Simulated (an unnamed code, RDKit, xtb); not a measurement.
# CH12N2Si3: ranking a sample of isomers, part 2 of 2

A sample of isomers of CH12N2Si3 is drawn. Aim: find which of them has the lowest free energy at 298.15 K, then its properties. The sample is small against all isomers, and the most stable one of this formula need not be in it.

xtb, the unnamed code and PySCF; isolated molecules. The steps go on from the part before.

**9. Last filter: a higher level**

Each finalist gets a single point at CCSD(T)/def2-SVP + MP2/def2-TZVPP - MP2/def2-SVP.

c397d, CCSD(T)/def2-SVP:

input.yaml

```yaml
basis:
  gaussian:
    orbitals: def2-SVP
crystal:
  periodic: [false, false, false]
  atoms:
    - {symbol: C, position_ang: [1.306514, -0.246034, -1.035818]}
    - {symbol: N, position_ang: [-1.428554, -0.807073, 0.093253]}
    - {symbol: "N", position_ang: [-2.497803, -2.696335, 1.863017]}
    - {symbol: Si, position_ang: [-0.545358, -0.313010, -1.347892]}
    - {symbol: Si, position_ang: [-1.509443, 0.254923, 1.494220]}
    - {symbol: Si, position_ang: [-2.286158, -2.333450, 0.183705]}
    - {symbol: H, position_ang: [1.542330, 0.482960, -0.243715]}
    - {symbol: H, position_ang: [1.681059, -1.231706, -0.716380]}
    - {symbol: H, position_ang: [1.851660, 0.053702, -1.945895]}
    - {symbol: H, position_ang: [-0.851120, -1.311667, -2.415356]}
    - {symbol: H, position_ang: [-1.018352, 1.026048, -1.809454]}
    - {symbol: H, position_ang: [-0.883991, 1.546748, 1.076922]}
    - {symbol: H, position_ang: [-0.736900, -0.257765, 2.662868]}
    - {symbol: H, position_ang: [-2.909727, 0.526248, 1.925992]}
    - {symbol: H, position_ang: [-1.495273, -3.340821, -0.583593]}
    - {symbol: H, position_ang: [-3.668205, -2.276156, -0.375930]}
    - {symbol: H, position_ang: [-3.397613, -2.993274, 2.224028]}
    - {symbol: H, position_ang: [-1.733985, -2.999310, 2.458164]}
correlation:
  method: ccsd_t
  frozen_orbitals: {H: 0, Si: 5, "N": 1, C: 1}
```

Command:

```
$ dft run input.yaml --threads 4 --pin off --max-ram 7830MiB --events-out events.jsonl --progress --plain --runs-dir runs
```

Standard output (excerpt; [...] marks lines left out):

```text
Warning: RAYON_NUM_THREADS=4 ignored (pool sized by the plan → 4); use --threads N
Functional definition: HF
  name "HF"
[...]
1548 factors; integrals over basis functions are off by at most 1.1e-3 eV
[...]
mean field -27763.19433501 eV, -1020.2785732424 hartree, gradient 2.3e-6 eV, S^2 0.000000; 0 other end points of the search recorded, 0 dependent functions left out
18 core orbitals not correlated: weight in the atoms' cores, before any rotation towards them, 1.000 or more for the frozen orbitals, at most 0.000 for the correlated occupied ones
reference -27763.19433501 eV, -1020.2785732424 hartree; 19, 19 occupied and 119, 119 virtual orbitals, 1548 factors
second order -21.40571686 eV of doubles, -0.00000000 eV of singles
cycle   1  -22.91436181 eV  change    -1.5e0 eV  update   1.1e-1
[...]
cycle   9  -23.73552874 eV  change   -2.0e-6 eV  update   1.6e-5
perturbative correction -0.64564964 eV, -0.0237271865 hartree
Total energy: -27787.57551338 eV, -1021.1745650216 hartree
```

Run time: 27 s. Hardware: 4 threads of Arm Neoverse V1, shared host; peak memory 1.3 GiB.

**10. c397d at MP2/def2-TZVPP**

input.yaml

```yaml
crystal:
  periodic: [false, false, false]
  atoms:
    - symbol: C
      position_ang: [1.306514, -0.246034, -1.035818]
    - symbol: "N"
      position_ang: [-1.428554, -0.807073, 0.093253]
    - symbol: "N"
      position_ang: [-2.497803, -2.696335, 1.863017]
    - symbol: Si
      position_ang: [-0.545358, -0.313010, -1.347892]
    - symbol: Si
      position_ang: [-1.509443, 0.254923, 1.494220]
    - symbol: Si
      position_ang: [-2.286158, -2.333450, 0.183705]
    - symbol: H
      position_ang: [1.542330, 0.482960, -0.243715]
    - symbol: H
      position_ang: [1.681059, -1.231706, -0.716380]
    - symbol: H
      position_ang: [1.851660, 0.053702, -1.945895]
    - symbol: H
      position_ang: [-0.851120, -1.311667, -2.415356]
    - symbol: H
      position_ang: [-1.018352, 1.026048, -1.809454]
    - symbol: H
      position_ang: [-0.883991, 1.546748, 1.076922]
    - symbol: H
      position_ang: [-0.736900, -0.257765, 2.662868]
    - symbol: H
      position_ang: [-2.909727, 0.526248, 1.925992]
    - symbol: H
      position_ang: [-1.495273, -3.340821, -0.583593]
    - symbol: H
      position_ang: [-3.668205, -2.276156, -0.375930]
    - symbol: H
      position_ang: [-3.397613, -2.993274, 2.224028]
    - symbol: H
      position_ang: [-1.733985, -2.999310, 2.458164]
basis:
  gaussian: {orbitals: def2-TZVPP}
correlation: {method: mp2, frozen_orbitals: {H: 0, Si: 5, "N": 1, C: 1}}
magnetization: {spin_polarized: false}
```

Command:

```
$ dft run input.yaml --threads 4 --pin off --max-ram 7830MiB --events-out events.jsonl --progress --plain --runs-dir runs
```

Standard output:

```text
Warning: RAYON_NUM_THREADS=4 ignored (pool sized by the plan → 4); use --threads N
[... 2 set-up lines as earlier in the session ...]
  exchange = exact_x
  correlation = 0
2202 factors; integrals over basis functions are off by at most 1.1e-3 eV
mean field evaluation 1: about -27769.7004 eV, gradient 5.2e1 eV
mean field evaluation 2: about -27770.0429 eV, gradient 5.3e1 eV
mean field evaluation 4: about -27776.5568 eV, gradient 5.5e0 eV
mean field evaluation 8: about -27776.6673 eV, gradient 3.1e-1 eV
mean field -27776.66778394 eV, -1020.7737133581 hartree, gradient 9.2e-6 eV, S^2 0.000000; 0 other end points of the search recorded, 0 dependent functions left out
18 core orbitals not correlated: weight in the atoms' cores, before any rotation towards them, 1.000 or more for the frozen orbitals, at most 0.000 for the correlated occupied ones
reference -27776.66778394 eV, -1020.7737133581 hartree; 19, 19 occupied and 350, 350 virtual orbitals, 2202 factors
second order -26.79182127 eV of doubles, -0.00000000 eV of singles
Total energy: -27803.45960521 eV, -1021.7582946298 hartree
```

Run time: 10 s. Hardware: 4 threads of Arm Neoverse V1, shared host; peak memory 1.5 GiB.

**11. c903a at CCSD(T)/def2-SVP**

input.yaml

```yaml
crystal:
  periodic: [false, false, false]
  atoms:
    - {symbol: C, position_ang: [2.161548, -0.648626, 0.118311]}
    - {symbol: N, position_ang: [0.198580, 1.556458, 0.769885]}
    - {symbol: "N", position_ang: [-0.682511, -1.142906, 0.442382]}
    - {symbol: Si, position_ang: [0.606486, -0.121707, 1.028010]}
    - {symbol: Si, position_ang: [0.225316, 2.905587, 1.872390]}
    - {symbol: Si, position_ang: [-0.625991, -2.512714, -0.636116]}
    - {symbol: H, position_ang: [3.020225, -0.050660, 0.462300]}
    - {symbol: H, position_ang: [2.397389, -1.711355, 0.293615]}
    - {symbol: H, position_ang: [2.060238, -0.498109, -0.969162]}
    - {symbol: H, position_ang: [0.803802, -0.235003, 2.501677]}
    - {symbol: H, position_ang: [-0.051222, 1.784786, -0.192087]}
    - {symbol: H, position_ang: [1.330211, 3.874005, 1.588718]}
    - {symbol: H, position_ang: [0.410381, 2.365874, 3.247571]}
    - {symbol: H, position_ang: [-1.053658, 3.677419, 1.807206]}
    - {symbol: H, position_ang: [-1.607253, -0.931104, 0.811494]}
    - {symbol: H, position_ang: [-0.110027, -2.145386, -1.989682]}
    - {symbol: H, position_ang: [0.246907, -3.613365, -0.126072]}
    - {symbol: H, position_ang: [-2.017853, -3.029329, -0.778688]}
basis:
  gaussian:
    orbitals: def2-SVP
correlation:
  method: ccsd_t
  frozen_orbitals: {H: 0, Si: 5, "N": 1, C: 1}
```

Command:

```
$ dft run input.yaml --threads 4 --pin off --max-ram 7830MiB --events-out events.jsonl --progress --plain --runs-dir runs
```

Standard output (excerpt; [...] marks lines left out):

```text
Warning: RAYON_NUM_THREADS=4 ignored (pool sized by the plan → 4); use --threads N
[... 2 set-up lines as earlier in the session ...]
[...]
1549 factors; integrals over basis functions are off by at most 1.2e-3 eV
[...]
mean field -27763.23907291 eV, -1020.2802173300 hartree, gradient 1.4e-6 eV, S^2 0.000000; 0 other end points of the search recorded, 0 dependent functions left out
18 core orbitals not correlated: weight in the atoms' cores, before any rotation towards them, 1.000 or more for the frozen orbitals, at most 0.000 for the correlated occupied ones
reference -27763.23907291 eV, -1020.2802173300 hartree; 19, 19 occupied and 119, 119 virtual orbitals, 1549 factors
second order -21.31644868 eV of doubles, -0.00000000 eV of singles
cycle   1  -22.84907505 eV  change    -1.5e0 eV  update   1.1e-1
[...]
cycle   8  -23.66631463 eV  change   -2.5e-6 eV  update   4.3e-5
perturbative correction -0.63247682 eV, -0.0232430946 hartree
Total energy: -27787.53786437 eV, -1021.1731814458 hartree
```

It took 26 s on 4 threads of Arm Neoverse V1, shared host; peak memory 1.3 GiB.

**12. Free energies and the winner**

Energies in kcal/mol from c903a; G adds the thermal terms to the CCSD(T)/def2-SVP + MP2/def2-TZVPP - MP2/def2-SVP energy. The columns left of the relaxed level are at the tight-binding geometries.

| label | SMILES | spin | GFN2-xTB | HF/STO-3G | r2SCAN-D4/def2-SVP | B3LYP-D3(BJ)/def2-SVP | HF/def2-SVP | MP2/def2-SVP | CCSD(T)/def2-SVP + MP2/def2-TZVPP - MP2/def2-SVP | G | share at equilibrium | T1 |
| --- | --- | --- | --- | --- | --- | --- | --- | --- | --- | --- | --- | --- |
| c903a | C[SiH](N[SiH3])N[SiH3] | singlet | 0.0 | 0.0 | 0.0 | 0.0 | 0.0 | 0.0 | 0.0 | 0.0 | 58.1 % | 0.011 |
| c397d | C[SiH2]N([SiH3])[SiH2]N | singlet | 4.8 | 3.3 | -1.5 | -0.3 | 1.0 | -1.0 | -0.7 | 0.2 | 41.9 % | 0.011 |
| c719c | N[SiH2]C[SiH2]N[SiH3] | singlet | 23.1 | 16.1 | 13.6 | 16.2 | 18.1 | 16.6 | 16.5 | 16.8 | < 0.1 % | 0.010 |

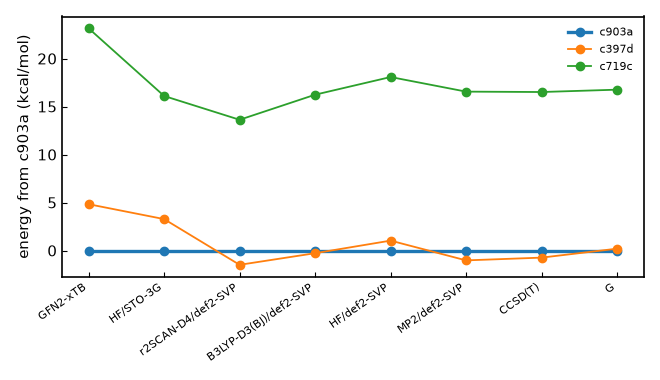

The finalists at each level, measured from c903a.

Lowest found: c903a, `C[SiH](N[SiH3])N[SiH3]`, a singlet. Some bond lengths: C1–Si4 1.877 Å, N2–Si4 1.746 Å, N3–Si4 1.746 Å, N2–Si5 1.743 Å, N3–Si6 1.744 Å, C1–H7 1.101 Å, C1–H8 1.103 Å, C1–H9 1.103 Å, Si4–H10 1.491 Å, N2–H11 1.020 Å, Si5–H12 1.496 Å, Si5–H13 1.489 Å, Si5–H14 1.495 Å, N3–H15 1.018 Å, Si6–H16 1.494 Å, Si6–H17 1.494 Å. Some angles: C1–Si4–N2 113.1°, C1–Si4–N3 106.6°, N2–Si4–N3 109.9°, Si4–N2–Si5 130.3°, Si4–N3–Si6 130.0°, C1–Si4–H10 110.4°, N2–Si4–H10 104.5°, N3–Si4–H10 112.6°, Si4–C1–H7 110.0°, Si4–C1–H8 111.8°.

```xyz
18

C     2.1615   -0.6486    0.1183
N     0.1986    1.5565    0.7699
N    -0.6825   -1.1429    0.4424
Si    0.6065   -0.1217    1.0280
Si    0.2253    2.9056    1.8724
Si   -0.6260   -2.5127   -0.6361
H     3.0202   -0.0507    0.4623
H     2.3974   -1.7114    0.2936
H     2.0602   -0.4981   -0.9692
H     0.8038   -0.2350    2.5017
H    -0.0512    1.7848   -0.1921
H     1.3302    3.8740    1.5887
H     0.4104    2.3659    3.2476
H    -1.0537    3.6774    1.8072
H    -1.6073   -0.9311    0.8115
H    -0.1100   -2.1454   -1.9897
H     0.2469   -3.6134   -0.1261
H    -2.0179   -3.0293   -0.7787
```

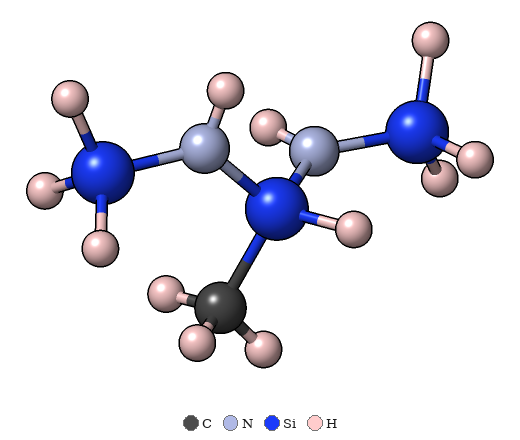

The lowest structure found, seen from a chosen angle (carbon dark grey, nitrogen light blue, silicon blue, hydrogen pink).

**13. Summary of results**

This closing draws on all 2 parts.

| quantity | value |
| --- | --- |
| lowest structure found | C[SiH](N[SiH3])N[SiH3], singlet |
| next finalist | C[SiH2]N([SiH3])[SiH2]N, singlet, 0.2 kcal/mol higher in G |
| share at equilibrium, among the finalists | 58.1 % |
| funnel | 32 starts, 32 minima at GFN2-xTB, 14 screening runs, 4 relaxed, 3 ranked |

**Reading.** `C[SiH](N[SiH3])N[SiH3]` comes out lowest. Its margin of 0.2 kcal/mol is inside the likely error of CCSD(T)/def2-SVP + MP2/def2-TZVPP - MP2/def2-SVP with harmonic terms (about 1.5 kcal/mol), so the order of the first two is not settled. The thermal terms turn the order: in electronic energy alone `C[SiH2]N([SiH3])[SiH2]N` is lowest. They come from GFN2-xTB, so the order rests on a rough term. With modes this soft, harmonic terms can't settle so small a difference. HF/STO-3G and HF/def2-SVP already put its bonding pattern lowest among the structures in one piece; GFN2-xTB favours the singlet CN[SiH2]N([SiH3])[SiH3] (c938d, not a finalist); r2SCAN-D4/def2-SVP, B3LYP-D3(BJ)/def2-SVP and MP2/def2-SVP favour the singlet C[SiH2]N([SiH3])[SiH2]N. 12 minima inside the window were never screened. The search is not exhaustive (a finite list of starts, one conformer a finalist), so a lower isomer can't be ruled out. Only 8 drawn patterns were tried, so whole families of isomers are missing, and the result ranks this sample alone.
